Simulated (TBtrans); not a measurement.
# Conductance against thickness: layers of Cu in W(110), on the host's sites

Runs of layers of Cu in W(110), on the host's sites, by LDA in SIESTA and TBtrans, DZP basis; each point is a run of its own. The atoms stand where they were built, without relaxation. Spin–orbit coupling is left out. Both spins are treated alike.

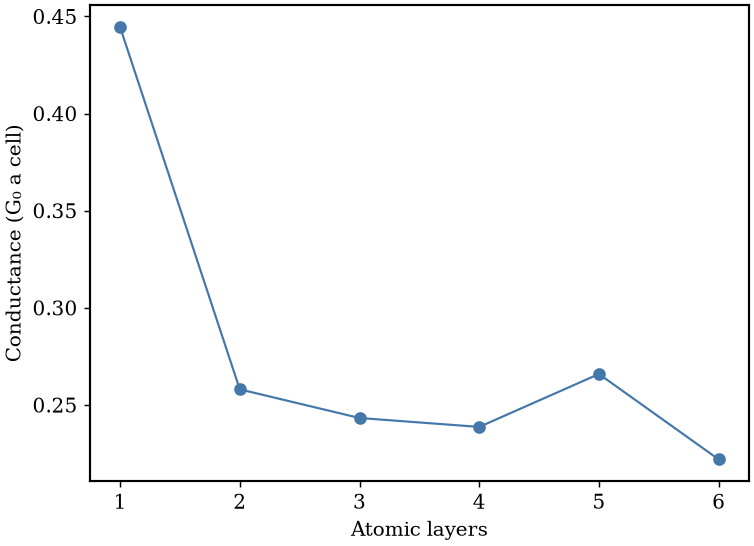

With one layer the conductance is 0.445 G₀ a cell, with six it is 0.222. In the plane the film is squeezed or stretched to the host's lattice.

| Atomic layers | Conductance (G₀ a cell) |
| --- | --- |
| 1 | 0.445 |
| 2 | 0.258 |
| 3 | 0.243 |
| 4 | 0.239 |
| 5 | 0.266 |
| 6 | 0.222 |

Unless a measurement is named, the values are calculated.

Measured cost of this study's runs, whether or not they are used above (TBtrans, transmission, LDA, k-mesh 8×10×2, basis DZP, transverse mesh 16×18), all on 4 MPI ranks of Arm Neoverse V1, shared host:

| formula | atoms | wall time |
| --- | --- | --- |
| CuW13 | 14 | 84 s |
| CuW6 | 14 | 83 s |
| Cu3W13 | 16 | 87 s |
| CuW3 | 16 | 85 s |
| Cu5W13 | 18 | 88 s |
| CuW2 | 18 | 88 s |

Each time is that of one step. Some steps read the files of earlier runs, which need not all be listed here.
